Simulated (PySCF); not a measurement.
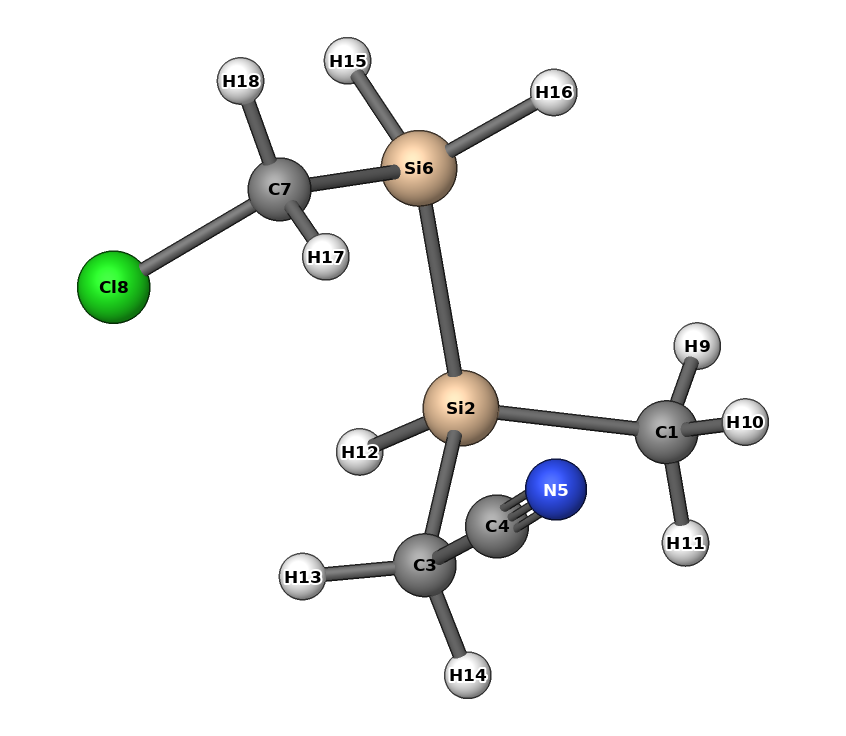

The questions are on isotropic NMR shieldings of the C atoms. Computed geometry: GFN2-xTB optimisation. No frequency run is at hand to confirm it as a minimum. Level of theory: GIAO PBE0/pcSseg-1 NMR shielding, non-relativistic, gas phase (PySCF 2.14.0).

List the isotropic NMR shieldings of the C atoms.

| atom | σ (ppm) |
| --- | --- |
| C1 | 192.2 |
| C3 | 187.0 |
| C4 | 61.5 |
| C7 | 156.5 |

The geometry is semi-empirical. Around Si such bond lengths and angles can be off by a tenth of an ångström or more and by several degrees, and values that hang on the shape move with them.

Run time: the PBE0/pcSseg-1 NMR shielding run behind this (18 atoms in its input) took 93 s of wall time on one thread of AMD EPYC, with a peak memory of 0.94 GiB. The host was shared, so the time is rough.
